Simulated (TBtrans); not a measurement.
# Conductance against thickness: layers of CaO(001) between Li(100) leads

Runs of layers of CaO(001) between Li(100) leads, by PBE in SIESTA and TBtrans, DZP basis; each point is a run of its own. The atoms stand where they were built, without relaxation. Both spins are treated alike. The vertical scale is logarithmic.

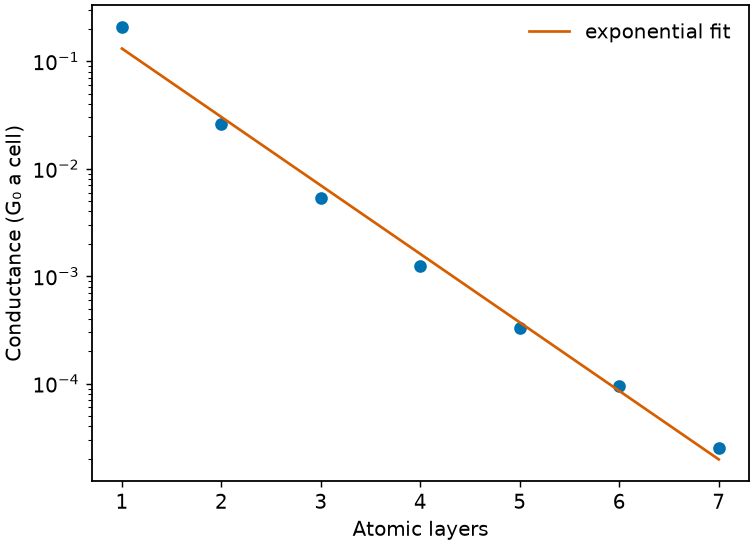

The conductance falls by a factor e for every 0.68 layers, which is a decay of β = 1.47 per layer.

| Atomic layers | Conductance (G₀ a cell) |
| --- | --- |
| 1 | 0.208 |
| 2 | 0.0259 |
| 3 | 0.00536 |
| 4 | 0.00124 |
| 5 | 0.000328 |
| 6 | 9.47 × 10⁻⁵ |
| 7 | 2.51 × 10⁻⁵ |

Values given without a source come from calculations.

Measured cost of this study's runs, whether or not they are used above (TBtrans, transmission, PBE, k-mesh 8×8×2, basis DZP, transverse mesh 14×14), all on 4 MPI ranks of Arm Neoverse V2, shared host:

| formula | atoms | wall time |
| --- | --- | --- |
| Li13CaO | 15 | 4.3 s |
| Li6CaO | 16 | 4.7 s |
| Li13Ca3O3 | 19 | 5.3 s |
| Li3CaO | 20 | 5.9 s |
| Li13Ca5O5 | 23 | 6.6 s |
| Li2CaO | 24 | 7.7 s |
| Li13Ca7O7 | 27 | 8.9 s |

Each time is that of one step. Some steps read the files of earlier runs, which need not all be listed here.
